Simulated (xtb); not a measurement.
Geometry relaxation of C2H5OZn (part 4 of 4)

C2H5OZn, multiplicity 2; GFN2-xTB (xtb 6.7.1). 

Geometry of the input (Å):
```
C  -0.7187  0.7194  0.9697
O  -0.1242  -0.3158  0.2249
C  0.6212  0.1446  -0.9291
Zn 0.8600  -1.8189  -1.0501
H  -1.2525  0.2576  1.7994
H  0.0416  1.4069  1.3608
H  1.4069  0.8300  -0.5926
H  -0.0505  0.7146  -1.5802
H  0.6413  -3.2261  -0.5554
```

### Trajectory as extended XYZ, continued
```
9
Properties=species:S:1:pos:R:3 step=5 energy=-308.20643
C    -0.6294    0.6343    1.0712
O    -0.2504   -0.2999    0.1571
C     0.6181    0.1441   -0.9148
Zn    0.8684   -1.8222   -1.0598
H    -1.2141    0.2443    1.8806
H     0.0024    1.4973    1.2118
H     1.3704    0.8241   -0.5036
H     0.0156    0.7173   -1.6263
H     0.6442   -3.2271   -0.5687
9
Properties=species:S:1:pos:R:3 step=6 energy=-308.20785
C    -0.6325    0.6344    1.0719
O    -0.2564   -0.2959    0.1534
C     0.6179    0.1438   -0.9105
Zn    0.8695   -1.8231   -1.0613
H    -1.1907    0.2347    1.8977
H    -0.0143    1.5093    1.1954
H     1.3690    0.8227   -0.4974
H     0.0233    0.7153   -1.6289
H     0.6394   -3.2290   -0.5728
9
Properties=species:S:1:pos:R:3 step=7 energy=-308.20870
C    -0.6440    0.6373    1.0684
O    -0.2614   -0.2913    0.1503
C     0.6190    0.1438   -0.9041
Zn    0.8695   -1.8245   -1.0650
H    -1.1460    0.2137    1.9235
H    -0.0458    1.5289    1.1723
H     1.3715    0.8213   -0.4906
H     0.0341    0.7131   -1.6317
H     0.6283   -3.2301   -0.5756
9
Properties=species:S:1:pos:R:3 step=8 energy=-308.20912
C    -0.6439    0.6370    1.0675
O    -0.2566   -0.2932    0.1530
C     0.6196    0.1439   -0.9060
Zn    0.8697   -1.8242   -1.0643
H    -1.1516    0.2163    1.9173
H    -0.0423    1.5252    1.1781
H     1.3723    0.8227   -0.4940
H     0.0302    0.7135   -1.6298
H     0.6278   -3.2291   -0.5742
9
Properties=species:S:1:pos:R:3 step=9 energy=-308.20931
C    -0.6452    0.6349    1.0668
O    -0.2506   -0.2969    0.1565
C     0.6211    0.1442   -0.9075
Zn    0.8712   -1.8241   -1.0635
H    -1.1496    0.2169    1.9173
H    -0.0448    1.5261    1.1762
H     1.3730    0.8249   -0.4957
H     0.0266    0.7139   -1.6278
H     0.6235   -3.2278   -0.5746
9
Properties=species:S:1:pos:R:3 step=10 energy=-308.20942
C    -0.6458    0.6347    1.0662
O    -0.2486   -0.2975    0.1578
C     0.6218    0.1443   -0.9073
Zn    0.8710   -1.8242   -1.0634
H    -1.1464    0.2160    1.9189
H    -0.0484    1.5275    1.1737
H     1.3735    0.8254   -0.4961
H     0.0261    0.7138   -1.6267
H     0.6220   -3.2278   -0.5756
9
Properties=species:S:1:pos:R:3 step=11 energy=-308.20989
C    -0.6485    0.6314    1.0640
O    -0.2313   -0.3049    0.1694
C     0.6273    0.1444   -0.9040
Zn    0.8677   -1.8250   -1.0630
H    -1.1185    0.2094    1.9363
H    -0.0824    1.5459    1.1456
H     1.3784    0.8274   -0.4979
H     0.0219    0.7127   -1.6159
H     0.6106   -3.2291   -0.5870
9
Properties=species:S:1:pos:R:3 step=12 energy=-308.21014
C    -0.6471    0.6303    1.0650
O    -0.2257   -0.3070    0.1733
C     0.6282    0.1440   -0.9038
Zn    0.8666   -1.8249   -1.0631
H    -1.1182    0.2110    1.9368
H    -0.0881    1.5490    1.1416
H     1.3804    0.8270   -0.5000
H     0.0191    0.7128   -1.6122
H     0.6099   -3.2300   -0.5901
9
Properties=species:S:1:pos:R:3 step=13 energy=-308.21046
C    -0.6411    0.6229    1.0709
O    -0.1894   -0.3209    0.1992
C     0.6337    0.1404   -0.9002
Zn    0.8592   -1.8258   -1.0671
H    -1.1047    0.2172    1.9486
H    -0.1349    1.5774    1.1051
H     1.3952    0.8225   -0.5106
H     0.0033    0.7149   -1.5863
H     0.6038   -3.2364   -0.6120
9
Properties=species:S:1:pos:R:3 step=14 energy=-308.21076
C    -0.6417    0.6256    1.0703
O    -0.1972   -0.3172    0.1944
C     0.6314    0.1405   -0.9008
Zn    0.8601   -1.8257   -1.0680
H    -1.1126    0.2186    1.9439
H    -0.1231    1.5692    1.1143
H     1.3936    0.8212   -0.5092
H     0.0062    0.7158   -1.5904
H     0.6084   -3.2358   -0.6069
9
Properties=species:S:1:pos:R:3 step=15 energy=-308.21089
C    -0.6435    0.6266    1.0691
O    -0.1968   -0.3171    0.1958
C     0.6310    0.1398   -0.8993
Zn    0.8599   -1.8266   -1.0710
H    -1.1084    0.2181    1.9471
H    -0.1279    1.5719    1.1096
H     1.3948    0.8188   -0.5082
H     0.0069    0.7172   -1.5878
H     0.6090   -3.2365   -0.6077
9
Properties=species:S:1:pos:R:3 step=16 energy=-308.21099
C    -0.6440    0.6267    1.0690
O    -0.1885   -0.3201    0.2033
C     0.6314    0.1383   -0.8974
Zn    0.8583   -1.8278   -1.0755
H    -1.1046    0.2211    1.9509
H    -0.1405    1.5786    1.0995
H     1.4000    0.8145   -0.5101
H     0.0032    0.7195   -1.5793
H     0.6099   -3.2387   -0.6128
```

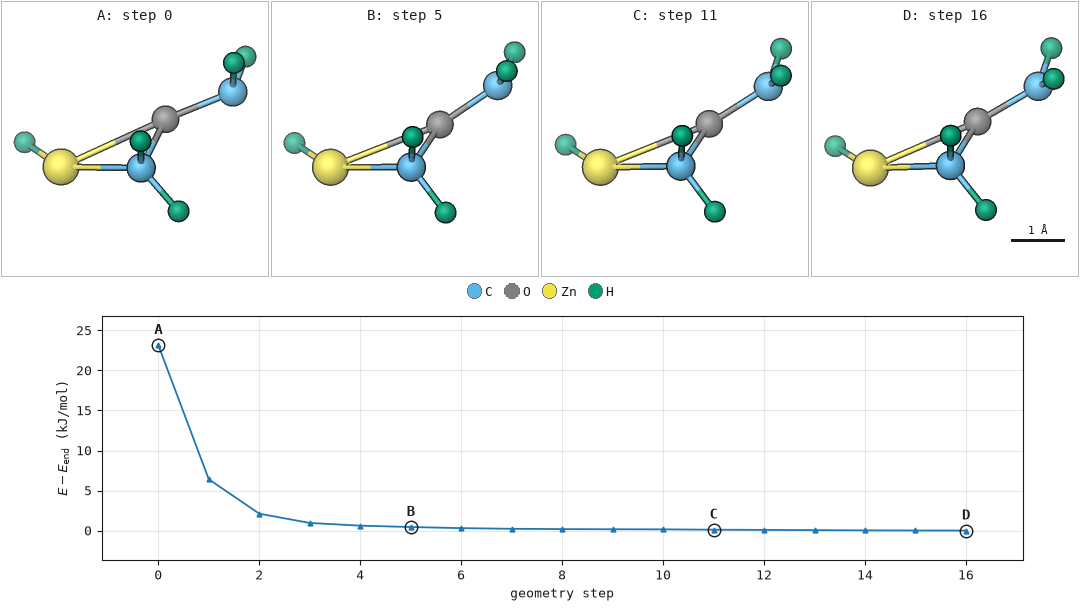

*Frames of the relaxation (ball-and-stick view, seen at a tilt) above the curves, on which the letters mark them (steps are counted from 0).*

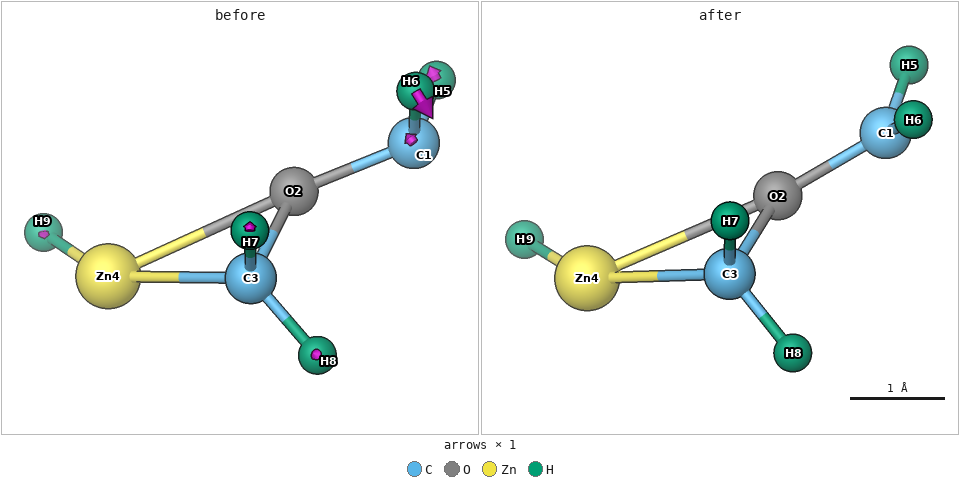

*Before (left) and after (right) the relaxation, at one scale (ball-and-stick view, seen at a tilt). The pink arrows give the displacements, at true length.*

The energy falls by 23.2 kJ/mol in 16 geometry steps. H6 moves most after the best rigid fit: 0.36 Å. By element the largest moves are H 0.36 Å, C 0.14 Å, O 0.07 Å, Zn 0.02 Å. Distances before and after: C1–O2 1.407 → 1.361 Å, O2–Zn4 2.203 → 2.237 Å, C1–H6 1.097 → 1.077 Å, C1–H5 1.089 → 1.074 Å. Among the angles that change: H5–C1–H6 109.5° → 120.7°, O2–C1–H6 110.9° → 118.4°, O2–C1–H5 107.4° → 113.8°. (Atoms are counted from 1 in the order of the input.)

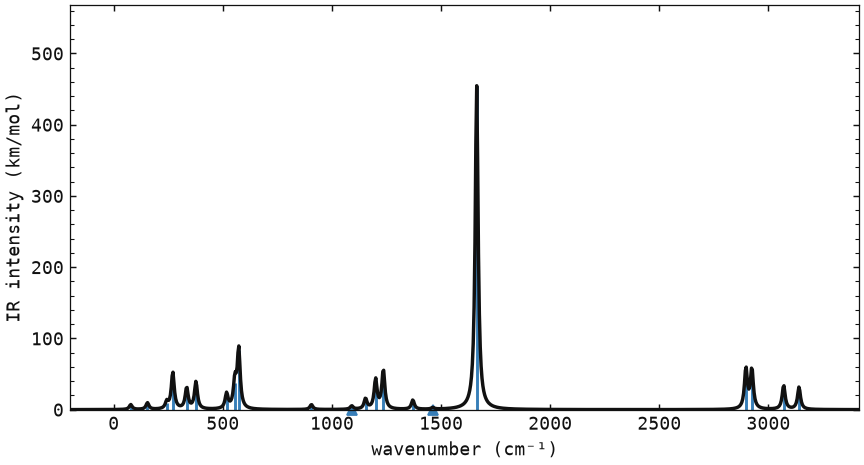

*Harmonic infrared spectrum, unscaled: sticks (degenerate modes added up, dark ones marked on the axis) with a Lorentzian envelope of 16 cm⁻¹ full width, scaled to the tallest stick.*

21 modes from 78 to 3140 cm⁻¹, none imaginary. The strongest line is at 1663 cm⁻¹ (455 km/mol).

### Key numbers

- outcome: converged
- electrons treated: 21
- total energy: −11.326545 hartree
- dispersion energy: −0.004171 hartree
- basis functions: 21
- zero-point energy: 0.057436 hartree
- dipole moment: 1.49 D
- wavenumbers, lowest and highest: 78 and 3140 cm⁻¹
- hardware: 1 thread of AMD EPYC (Zen 5), 16 GiB of memory available, shared host
- peak memory: 0.075 GiB

Timing: the xtb run behind this (9 atoms in its input) took 0.097 s on one thread of AMD EPYC 9R45 (Zen 5). Launch command: `xtb coord --gfn 2 --ohess -P 1 > run.log`. The machine was shared with other jobs.
